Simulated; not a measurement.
Ligand exchange: C4H9N + B(SiH3)3 → C3H9NSi + B(CH3)(SiH3)2

Gas-phase species: C4H9N `C=CN(C)C`, singlet; B(SiH3)3, singlet; C3H9NSi `C=CN(C)[SiH3]`, singlet; B(CH3)(SiH3)2, singlet. The partners trade CH3 for SiH3: N–CH3 and B–SiH3 bonds give way to N–SiH3 and B–CH3.

Shapes, held fixed at every level: PBE0-D4/def2-TZVP. Flexible molecules stand in one conformer, not always the lowest. Programs: an electronic-structure code. The zero-point and thermal change to 298 K, harmonic and unscaled (PBE0-D4/def2-TZVP), is -3.1 kJ/mol.

```json
{"level": "SPW92/def2-TZVPP", "kind": "LDA", "ΔH(298 K) (kJ/mol)": "-106.8", "less CCSD(T)/CBS estimate": "+15.1", "core time (sum over the molecules)": "22 s"}
{"level": "PBE-D4/def2-TZVPP", "kind": "GGA", "ΔH(298 K) (kJ/mol)": "-106.3", "less CCSD(T)/CBS estimate": "+15.6", "core time (sum over the molecules)": "37 s"}
{"level": "r2SCAN-D4/def2-TZVPP", "kind": "meta-GGA", "ΔH(298 K) (kJ/mol)": "-116.9", "less CCSD(T)/CBS estimate": "+5.0", "core time (sum over the molecules)": "63 s"}
{"level": "BHLYP-D4/def2-TZVPP", "kind": "global hybrid", "ΔH(298 K) (kJ/mol)": "-124.5", "less CCSD(T)/CBS estimate": "-2.6", "core time (sum over the molecules)": "44 s"}
{"level": "wB97X-V/def2-TZVPP", "kind": "range-separated hybrid", "ΔH(298 K) (kJ/mol)": "-118.2", "less CCSD(T)/CBS estimate": "+3.7", "core time (sum over the molecules)": "1.9 min"}
{"level": "B2PLYP/def2-TZVPP", "kind": "double hybrid", "ΔH(298 K) (kJ/mol)": "-123.7", "less CCSD(T)/CBS estimate": "-1.8", "core time (sum over the molecules)": "83 s"}
{"level": "CCSD(T)/CBS estimate", "kind": "coupled cluster or CI", "ΔH(298 K) (kJ/mol)": "-121.9", "less CCSD(T)/CBS estimate": "0.0", "core time (sum over the molecules)": "–"}
```

The highest level, CCSD(T)/CBS estimate, gives ΔH(298 K) = -121.9 kJ/mol; the levels span -124.5 to -106.3. The column of differences is taken from that level and isn't an error. No measured value is set beside it here. The CBS estimate extrapolates MP2 from def2-TZVPP and def2-QZVPP and adds CCSD(T) − MP2 in the triple-zeta set, cores frozen. Core time is wall time times threads, on shared x86 and Arm servers, and rough.

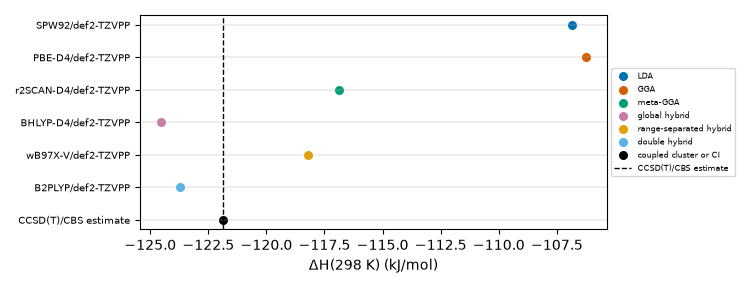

The values of the table, level by level.

Run times: 36 timed runs behind this (inputs of 13 to 14 atoms) took 0.85 s to 3.8 min of wall time each (median 5.2 s), on 2 to 4 threads of various AMD EPYC, Arm Neoverse and Intel Xeon processors (where recorded), plus one NVIDIA H100 GPU for 7 of the runs. Among them: PBE-D4/def2-TZVPP single point (4 runs), 2.5 to 3.3 s each on 2 to 4 threads, plus one NVIDIA H100 GPU for one of the runs; PBE0-D4/def2-TZVP vibrational analysis (4 runs), 90 s to 3.8 min each on 2 to 4 threads, plus one NVIDIA H100 GPU for one of the runs. The times give a sense of scale, and aren't a controlled comparison. Some hosts and some GPUs were shared, so the times are rough. The program was a development build.
